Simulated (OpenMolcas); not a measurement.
**Optimise calculation of CH3FSi**

The run: optimise calculation of CH3FSi. Method and program: MP2/ANO-XS-VDZ, RHF, DKH8 (OpenMolcas 26.06).

The run did not end well. The atoms were displaced at random from an optimised geometry.

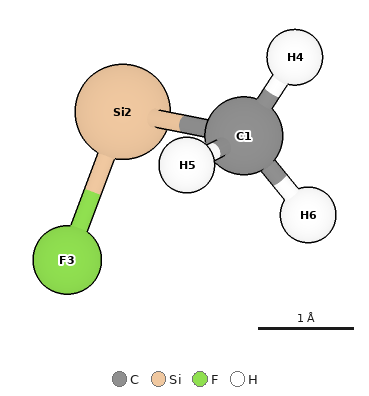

*The input geometry (ball-and-stick view, seen at a tilt; atoms are numbered from 1 in the order of the input).*

Input:
```
>>> EXPORT MOLCAS_PRINT=2

&GATEWAY
  Coord
  6
  angstrom
  C       -0.348595       0.450212      -0.149828
  Si       0.484962      -0.501793       1.288755
  F        1.343018      -1.531534       0.300471
  H       -0.962151       1.189295       0.155529
  H        0.491827       0.870671      -0.748407
  H       -0.902187      -0.259512      -0.789590
  Basis=ANO-XS-VDZ
  Group=NoSym
>>> EXPORT MOLCAS_MAXITER=30
>>> Do While

&SEWARD
  Relativistic=R08O02
  Expert

&SCF
  Iterations=3
  PrOrbitals=1 1

&MBPT2
  Frozen=7
  Grdt

&SLAPAF
>>> EndDo
```

Hardware: 1 thread of Intel Xeon @ 2.50GHz (Skylake/Cascade Lake), 192 GiB of memory available, shared host.

Launched with:
```bash
export MOLCAS_MEM=1860
pymolcas run.input > run.log
```

Output:
```
--- Start Module: gateway ---

                                              &GATEWAY

                       available to each process: 1.9 GB of memory, 1 thread

++    Symmetry information:
      ---------------------

                    Character Table for C1

                             E
                    a        1  x, y, xy, Rz, z, xz, Ry, yz, Rx, I
--

++    Basis set information:
      ----------------------

      Basis set label: C.ANO-XS...3S2P.

      Electronic valence basis set:
      ------------------
      Associated Effective Charge   6.000000 au
      Associated Actual Charge      6.000000 au
      Nuclear Model: Finite nucleus - Gaussian distribution
        Gaussian exponent, Xi/bohr**(-2):  6.80775E+08

      Shell  nPrim  nBasis  Cartesian Spherical Contaminant
         s       8       3        X
         p       4       2        X

      Basis set label: SI.ANO-XS...4S3P.

      Electronic valence basis set:
      ------------------
      Associated Effective Charge  14.000000 au
      Associated Actual Charge     14.000000 au
      Nuclear Model: Finite nucleus - Gaussian distribution
        Gaussian exponent, Xi/bohr**(-2):  4.34677E+08

      Shell  nPrim  nBasis  Cartesian Spherical Contaminant
         s      11       4        X
         p       7       3        X

      Basis set label: F.ANO-XS...3S2P.

      Electronic valence basis set:
      ------------------
      Associated Effective Charge   9.000000 au
      Associated Actual Charge      9.000000 au
      Nuclear Model: Finite nucleus - Gaussian distribution
        Gaussian exponent, Xi/bohr**(-2):  5.35469E+08

      Shell  nPrim  nBasis  Cartesian Spherical Contaminant
         s       8       3        X
         p       4       2        X

      Basis set label: H.ANO-XS...2S.

      Electronic valence basis set:
      ------------------
      Associated Effective Charge   1.000000 au
      Associated Actual Charge      1.000000 au
      Nuclear Model: Finite nucleus - Gaussian distribution
        Gaussian exponent, Xi/bohr**(-2):  2.12482E+09

      Shell  nPrim  nBasis  Cartesian Spherical Contaminant
         s       4       2        X
--

++    Molecular structure info:
      -------------------------

                    ************************************************
                    **** Cartesian Coordinates / bohr, angstrom ****
                    ************************************************

     Center  Label                x              y              z                     x              y              z
        1      C1              -0.658749       0.850777      -0.283134             -0.348595       0.450212      -0.149828
        2      SI2              0.916445      -0.948251       2.435394              0.484962      -0.501793       1.288755
        3      F3               2.537936      -2.894180       0.567808              1.343018      -1.531534       0.300471
        4      H4              -1.818202       2.247442       0.293907             -0.962151       1.189295       0.155529
        5      H5               0.929418       1.645330      -1.414284              0.491827       0.870671      -0.748407
        6      H6              -1.704886      -0.490407      -1.492109             -0.902187      -0.259512      -0.789590

                    ***************************************
                    *    InterNuclear Distances / bohr    *
                    ***************************************

               1 C1            2 SI2           3 F3            4 H4            5 H5            6 H6
    1 C1       0.000000
    2 SI2      3.620516        0.000000
    3 F3       4.996759        3.147022        0.000000
    4 H4       1.904725        4.719822        6.744422        0.000000
    5 H5       2.105491        4.641859        5.207991        3.290877        0.000000
    6 H6       2.086815        4.744078        5.293668        3.270857        3.392195        0.000000

                    *******************************************
                    *    InterNuclear Distances / angstrom    *
                    *******************************************

               1 C1            2 SI2           3 F3            4 H4            5 H5            6 H6
    1 C1       0.000000
    2 SI2      1.915895        0.000000
    3 F3       2.644171        1.665332        0.000000
    4 H4       1.007937        2.497622        3.568995        0.000000
    5 H5       1.114178        2.456366        2.755950        1.741457        0.000000
    6 H6       1.104295        2.510458        2.801289        1.730863        1.795072        0.000000

                    **************************************
                    *    Valence Bond Angles / degree    *
                    **************************************
                          Atom centers                 Phi
                      4 H4       1 C1       5 H5       110.19
                      4 H4       1 C1       6 H6       109.98
                      5 H5       1 C1       6 H6       108.02
--

            Nuclear Potential Energy             97.52129859 au

--- Stop Module: gateway /rc=_RC_ALL_IS_WELL_ ---

>>> EXPORT MOLCAS_MAXITER = 30

--- Start Module: seward ---

                                              &SEWARD

                       available to each process: 1.9 GB of memory, 1 thread

 ###############################################################################
 ###    WARNING:  EXPERT option is ON!                                       ###
 ###############################################################################
               SEWARD will generate:
                  Multipole Moment integrals up to order  2
                  Kinetic Energy integrals
                  Nuclear Attraction integrals (finite nuclei - Gaussian type)
                  One-Electron Hamiltonian integrals
                  Velocity integrals
                  Relativistic Douglas-Kroll-Hess integrals:
                    - Parametrization         : OPT
                    - DKH order of Hamiltonian: 8
                    - DKH order of Properties : 2
                         - multipole moment operators
                         - electric potential operators
                         - contact operators
                  Orbital angular momentum around (  1.0216  -1.0948   1.1757 )
                  Velocity quadrupole around (  1.0216  -1.0948   1.1757 )
                  Two-Electron Repulsion integrals

                   Integrals are discarded if absolute value <: 1.00E-14
                   Integral cutoff threshold is set to       <: 1.00E-16

            Nuclear Potential Energy             97.52129859 au

      Basis set specifications :
      Symmetry species         a
      Basis functions           37

--- Stop Module: seward /rc=_RC_ALL_IS_WELL_ ---
--- Module seward spent 2 seconds ---

--- Start Module: scf ---

                                                &SCF

                       available to each process: 1.9 GB of memory, 1 thread

++    Input section:
      --------------

      Header of the integral files:

      Cartesian coordinates in angstrom:
      -----------------------------------------------------
      No.  Label        X            Y            Z
      -----------------------------------------------------
       1   C1        -0.34859500   0.45021200  -0.14982800
       2   SI2        0.48496200  -0.50179300   1.28875500
       3   F3         1.34301800  -1.53153400   0.30047100
       4   H4        -0.96215100   1.18929500   0.15552900
       5   H5         0.49182700   0.87067100  -0.74840700
       6   H6        -0.90218700  -0.25951200  -0.78959000
      -----------------------------------------------------
      Nuclear repulsion energy =   97.52129859
--

++    Orbital specifications:
      -----------------------

      Symmetry species               1
                                     a
      Frozen orbitals                0
      Occupied orbitals             16
      Secondary orbitals            21
      Deleted orbitals               0
      Total number of orbitals      37
      Number of basis functions     37
--

      Molecular charge                           0.000

++    Optimization specifications:
      ----------------------------

      SCF Algorithm: Conventional
      Minimized density differences are used
      Number of density matrices in core                 3
      Maximum number of NDDO SCF iterations              3
      Maximum number of HF SCF iterations                3
      Threshold for SCF energy change             1.00E-09
      Threshold for density matrix                1.00E-04
      Threshold for Fock matrix                   1.50E-04
      Threshold for linear dependence             1.00E-09
      Threshold at which DIIS is turned on        1.50E-01
      Maximum depth in the DIIS procedure                5
      Maximum depth in the BFGS Hessian update          30
      Threshold at which QNR/C2DIIS is turned on  7.50E-02
      Threshold for Norm(delta) (QNR/C2DIIS)      1.00E-03
      All orbitals punched on: SCFORB
--

      Input vectors read from INPORB
      Orbital file label: *Guess orbitals

++ Convergence information
                                   SCF        iterations: Energy and convergence statistics

Iter     Tot. SCF        One-elec.       Two-elec.     Energy      Max Dij or  Max Fij      DNorm      TNorm      AccCon     Time
         Energy          Energy          Energy        Change      Delta Norm                                                in Sec.
   1  -428.316778628  -787.306348589   261.468271370   0.00E+00    2.34E-01*   1.28E-01*    7.83E+00   8.96E+01   None         0.
   2  -428.551285354  -787.175509922   261.102925976  -2.35E-01*   1.67E-01*   1.09E-01*    2.07E+00   8.97E+01   EDIIS        0.
   3  -428.598818885  -788.577757168   262.457639691  -4.75E-02*   6.44E-02*   6.16E-02*    7.42E-01   8.99E+01   EDIIS        0.

       No convergence after   2 Iterations

--

 *****************************************************************************************************************************
 *                                             SCF/KS-DFT Program, Final results                                             *
 *                                                       Final Results                                                       *
 *****************************************************************************************************************************

::    Total SCF energy                               -428.5988188854
      One-electron energy                            -788.5777571683
      Two-electron energy                             262.4576396913
      Nuclear repulsion energy                         97.5212985916
      Kinetic energy (interpolated)                   433.9258632714
      Virial theorem                                    0.9877236071
      Total spin, S(S+1)                                0.0000000000
      Total spin, S                                     0.0000000000
      Max non-diagonal density matrix element           0.0643626242
      Max non-diagonal Fock matrix element              0.0615674628

      All orbitals with orbital energies smaller than  E(LUMO)+0.5 are printed

++    Molecular orbitals:
      -------------------

      Title: SCF orbitals

      Molecular orbitals for symmetry species 1: a

          Orbital            1         2         3         4         5         6         7         8         9        10
          Energy          -69.0319  -26.0948  -11.2825   -6.2357   -4.3088   -4.3080   -4.3060   -1.4910   -0.9900   -0.6814
          Occ. No.          2.0000    2.0000    2.0000    2.0000    2.0000    2.0000    2.0000    2.0000    2.0000    2.0000

          Orbital           11        12        13        14        15        16        17        18        19        20
          Energy           -0.6113   -0.5873   -0.5636   -0.5475   -0.5197   -0.3521    0.0295    0.1492    0.2069    0.2704
          Occ. No.          2.0000    2.0000    2.0000    2.0000    2.0000    2.0000    0.0000    0.0000    0.0000    0.0000

          Orbital           21        22        23
          Energy            0.2806    0.2987    0.4355
          Occ. No.          0.0000    0.0000    0.0000

--

++    Molecular charges:
      ------------------

      Mulliken charges per centre and basis function type
      ---------------------------------------------------

                C1      SI2     F3      H4      H5      H6
      1s       1.9979  2.0000  1.9997  0.7605  0.7643  0.7548
      2s       1.4979  2.0002  1.9684  0.0214  0.0091  0.0112
      2px      1.1934  2.0001  1.8775  0.0000  0.0000  0.0000
      2pz      1.2937  2.0002  1.8929  0.0000  0.0000  0.0000
      2py      1.2150  2.0001  1.8633  0.0000  0.0000  0.0000
      3s      -0.0154  1.6980 -0.0043  0.0000  0.0000  0.0000
      3px     -0.0077  0.1826 -0.0025  0.0000  0.0000  0.0000
      3pz     -0.0203  0.7592 -0.0070  0.0000  0.0000  0.0000
      3py     -0.0049  0.1895 -0.0038  0.0000  0.0000  0.0000
      4s       0.0000  0.0362  0.0000  0.0000  0.0000  0.0000
      4px      0.0000  0.0184  0.0000  0.0000  0.0000  0.0000
      4pz      0.0000  0.0321  0.0000  0.0000  0.0000  0.0000
      4py      0.0000  0.0281  0.0000  0.0000  0.0000  0.0000
      Total    7.1496 12.9449  9.5842  0.7819  0.7734  0.7661

      N-E     -1.1496  1.0551 -0.5842  0.2181  0.2266  0.2339

      Total electronic charge=   32.000000

      Total            charge=   -0.000000
--

++    Static properties:
      ------------------

      LoProp Charges per center

                   C1       SI2      F3       H4       H5       H6
      Nuclear      6.0000  14.0000   9.0000   1.0000   1.0000   1.0000
      Electronic  -6.7888 -13.1749  -9.5245  -0.8351  -0.8400  -0.8367

      Total       -0.7888   0.8251  -0.5245   0.1649   0.1600   0.1633
--

++    Natural Bond Order analysis
      ---------------------------
      Based on LoProp computed density
      -------------------------------------------------------------------------------------
      Atom A       Atom B       Bond Order
        C1           SI2            0.794
      -------------------------------------------------------------------------------------
      NBO located      1.587 electrons involved in    1 bonds.
      NBO located      1.002 non-bonded electrons on atom C1
      NBO located      0.991 non-bonded electrons on atom SI2
      NBO located      1.001 non-bonded electrons on atom SI2
      NBO located      1.000 non-bonded electrons on atom SI2
      NBO located      0.998 non-bonded electrons on atom SI2
      NBO located      0.998 non-bonded electrons on atom SI2
      NBO located      1.005 non-bonded electrons on atom F3
      NBO located      1.000 non-bonded electrons on atom F3
      NBO located      0.998 non-bonded electrons on atom F3
      The remaining    6.570 electrons are to be considered as diffuse
--

++    Molecular properties:
      ---------------------

      Charge (e):
                      =   -0.0000
      Dipole Moment (debye):
      Origin of the operator (angstrom)=    0.5406   -0.5793    0.6222
                   X= -1.1525E+00               Y=  1.3390E+00               Z=  5.1582E-01           Total=  1.8404E+00
      Quadrupole Moment (debye*angstrom):
      Origin of the operator (angstrom)=    0.5406   -0.5793    0.6222
                  XX= -2.4717E+01              XY=  3.4448E+00              XZ=  3.1349E-01              YY= -2.5896E+01
                  YZ= -5.3166E-01              ZZ= -2.8299E+01
      In traceless form (debye*angstrom)
                  XX=  2.3807E+00              XY=  5.1672E+00              XZ=  4.7023E-01              YY=  6.1241E-01
                  YZ= -7.9750E-01              ZZ= -2.9931E+00
--

--- Stop Module: scf /rc=_RC_NOT_CONVERGED_ ---

>>> END DO

.#######################.
.# Convergence problem #.
.#######################.

    Timing: Wall=3.98 User=3.15 System=0.77
```

What the run reported:

```json
{"quantity": "outcome", "value": "not converged"}
{"quantity": "basis functions", "value": "37"}
{"quantity": "wall time", "value": "4.5 s"}
{"quantity": "peak memory", "value": "0.38 GiB"}
```

Diagnosis:

Some settings of this run were drawn to be unusual or wrong (iter set to 3 (from default)). The run did not converge. Its last values are not results.
